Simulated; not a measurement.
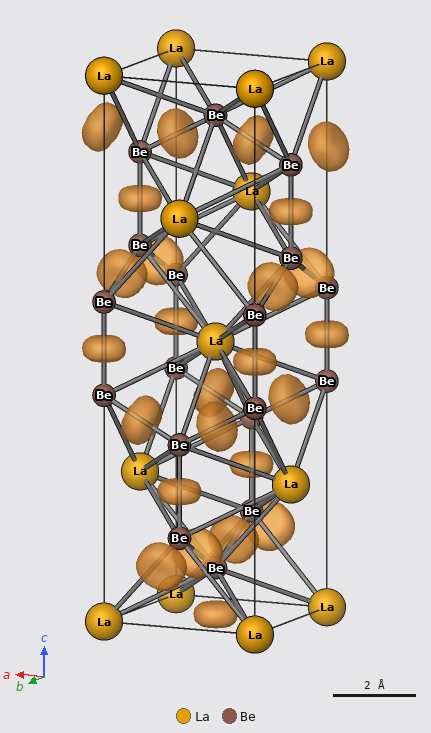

The picture shows: LaBe₂. Isosurface of the electron localisation function at 0.8 (orange), seen at an oblique angle. Only the valence region is drawn (cores and ρ < 0.01 e/Å³ removed). Sticks mark near contacts.

Space group I4₁/amd; a cell that goes back to a database of computed crystals (as listed there, or changed since), not necessarily the ambient phase; a generated structure, not necessarily the stable one.

All numbers below come from DFT PBE, scalar-relativistic, plane waves, PAW.

In a PAW calculation such maps are meaningful between the atoms, not at the nuclei.

Q: Where are the electrons localised?

A: At this value the surface marks out twelve regions between bonded Be–Be atoms, counted in one cell of 12 atoms. Regions shared between cells count once. Along the contacts the grid gives the following. Be–Be (2.33 Å): the ELF peaks at about 0.90 between the atoms. La–Be (3.05 Å): the ELF is about 0.15 at the midpoint: no localised pair shows between them.

Cost: the PBE cell relaxation behind this (6 atoms in its input) took 2.1 min (wall time) on one thread of Intel Xeon at 2.7 GHz, with a peak memory of 0.58 GiB. The host was shared, so the time is rough. The program was a development build.
